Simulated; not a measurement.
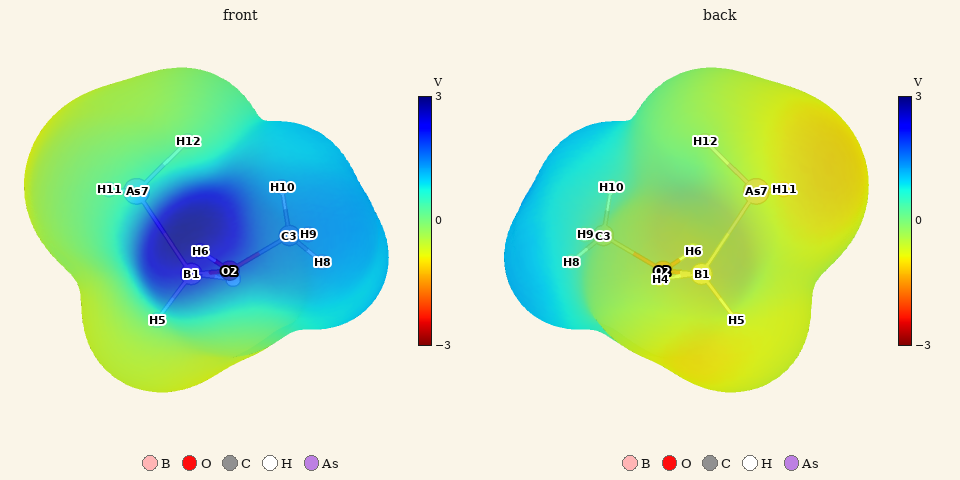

The picture shows: CH₈AsBO. The electrostatic potential painted on the density surface at 0.001 e/bohr³, seen from the front and from behind; red is negative and blue positive.

The product side of a reaction path; geometry: PBE0-D4/def2-TZVP.

Theory: RKS PBE0-D4/def2-TZVPP.

The calculation's input:

```
crystal:
  periodic: [false, false, false]
  atoms:
    - {symbol: B, position_ang: [-0.203500, 0.787005, 0.968161]}
    - {symbol: O, position_ang: [0.340271, -0.703660, 0.582632]}
    - {symbol: C, position_ang: [-0.465643, -1.455271, -0.340326]}
    - {symbol: H, position_ang: [-1.398077, 0.659506, 1.029682]}
    - {symbol: H, position_ang: [0.344030, 1.029839, 2.010959]}
    - {symbol: H, position_ang: [1.222325, -0.571126, 0.209867]}
    - {symbol: As, position_ang: [0.385295, 2.143492, -0.482879]}
    - {symbol: H, position_ang: [-1.407694, -1.643935, 0.166228]}
    - {symbol: H, position_ang: [0.042236, -2.393300, -0.561342]}
    - {symbol: H, position_ang: [-0.635760, -0.873810, -1.247393]}
    - {symbol: H, position_ang: [1.830519, 1.648952, -0.607802]}
    - {symbol: H, position_ang: [-0.053903, 1.372307, -1.727787]}
basis:
  gaussian: {orbitals: def2-TZVPP}
hamiltonian: {xc: pbe0, dispersion: d4}
output: {orbitals: {seedname: orbitals}}
```

Launched as:

```sh
dft run in.yaml --threads 8 --pin off --events-out ev --progress --plain --max-ram 19148MiB
```

Q: Which sites attract a positive test charge, and which a negative one?

A: A positive charge is drawn to the negative regions and a negative charge to the positive ones. The most negative region (about −1.1 V, or −25 kcal/mol for a unit charge) lies over As7, the most positive (about +2.7 V, or +62 kcal/mol for a unit charge) over H6.

Cost: the PBE0-D4/def2-TZVPP run behind this (12 atoms in its input) took 4.3 s of wall time on 8 threads of Intel Xeon at 2.5 GHz. The host was shared, and the program was a development build.
